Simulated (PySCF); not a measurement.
```xyz
18

Cu   -0.2855    1.3314   -1.3877
S    -0.2806    1.3184    0.8735
C     1.2930    0.3991    1.1748
C     0.8923   -0.9962    1.6407
C    -0.4139   -1.3520    0.9413
C    -1.3354   -0.1616    1.1408
H     1.8811    0.9528    1.9193
H     1.8529    0.3764    0.2299
H     1.6918   -1.7214    1.4251
H     0.7367   -0.9945    2.7321
H    -0.2385   -1.4986   -0.1378
H    -0.8624   -2.2749    1.3410
H    -2.1695   -0.1218    0.4275
H    -1.7386   -0.1166    2.1640
C    -0.2716    1.2326   -3.2966
H    -1.2957    1.2379   -3.7103
H     0.2236    0.3148   -3.6606
H     0.2639    2.0911   -3.7393
```

Geometry: PBE0-D3(BJ)/def2-SVP.

Method: CAM-B3LYP/def2-SVPD, SCF density, gas phase (PySCF 2.14.0).

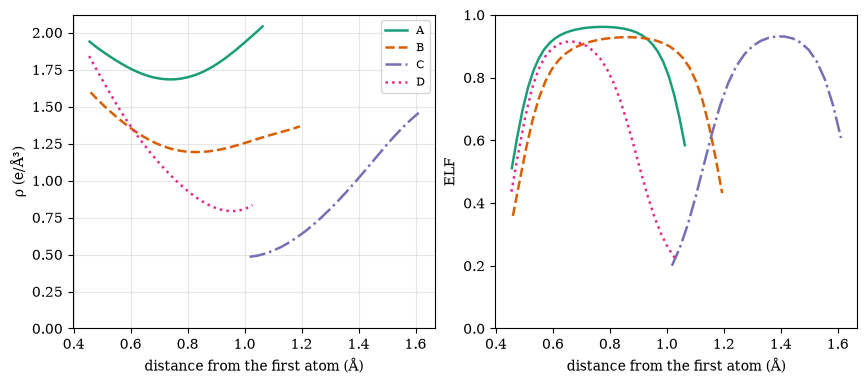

C5H11CuS (Cu(THT)Me). Total electron density and electron localisation function along straight lines between neighbouring atoms. The curves leave out the atomic cores.

Which curve belongs to which contact (Cu–S, C–C, C–Cu and C–S)? The first atom named is at distance zero.

Answer. Curve A: C–C (1.52 Å): ρ is about 1.7 e/Å³ halfway; the ELF peaks at about 0.95 between the atoms, as expected for localised, covalent bonding. Curve B: C–S (1.84 Å): the density is about 1.2 e/Å³ at the midpoint; the ELF peaks at about 0.95 between the atoms: a covalent bond. Curve C: Cu–S (2.26 Å): ρ is about 0.55 e/Å³ halfway; the ELF peaks at about 0.95 between the atoms. Curve D: C–Cu (1.91 Å): ρ is about 0.79 e/Å³ halfway; the ELF peaks at about 0.90 in the valence shell of C, 0.7 Å from its nucleus, and is about 0.35 at the midpoint.

Cost: a run of the TDDFT CAM-B3LYP/def2-SVPD calculation behind this (18 atoms in its input) took 95 s of wall time on one thread of Intel Xeon 6975P-C, with a peak memory of 1.5 GiB. The host was shared with other jobs.
